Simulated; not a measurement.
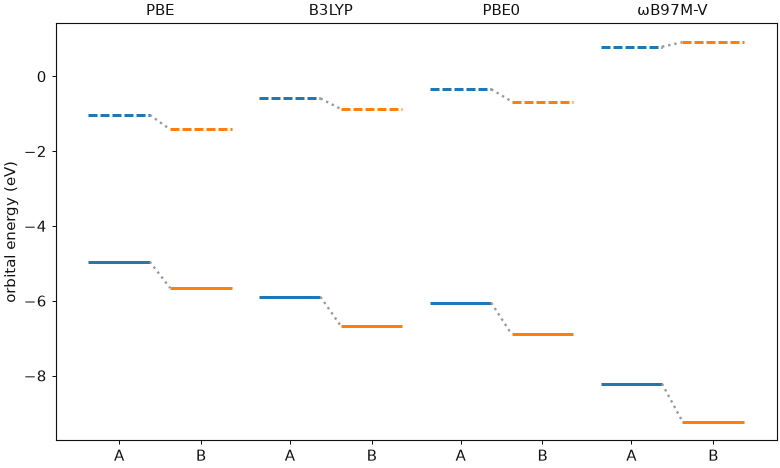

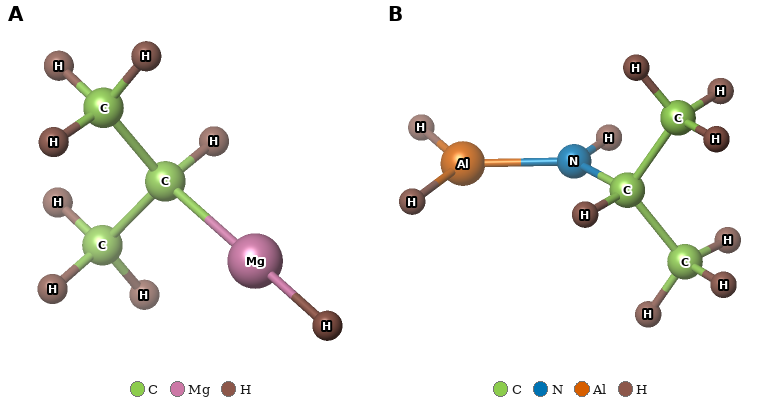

One change: A, C₃H₈Mg (SMILES C[CH](C)[MgH]), becomes B, C₃H₁₀AlN (SMILES CC(C)[NH][AlH2]). MgH on C is replaced by AlNH₃ (bound through N). HOMO (solid) and LUMO (dashed) computed in def2-TZVPP at PBE0-D4/def2-TZVP geometries, both minima by their frequencies, gas phase. Empty levels above zero depend strongly on the basis.

### What does the change do to HOMO and LUMO?

PBE: the HOMO falls by 0.70 eV, the LUMO falls by 0.39 eV, and the separation goes from 3.93 to 4.24 eV. B3LYP: the HOMO falls by 0.78 eV, the LUMO falls by 0.28 eV, and the separation goes from 5.30 to 5.80 eV. PBE0: the HOMO falls by 0.84 eV, the LUMO falls by 0.33 eV, and the separation goes from 5.71 to 6.23 eV. ωB97M-V: the HOMO falls by 1.01 eV, the LUMO rises by 0.12 eV, and the separation goes from 9.01 to 10.14 eV.

### Do the functionals agree on the effect?

Not on every direction; the HOMO shift lies between −1.01 and −0.70 eV and the LUMO shift between −0.39 and 0.12 eV, while the separations themselves differ by up to 5.9 eV between functionals.

Known limits of this run: one conformer of each flexible molecule.
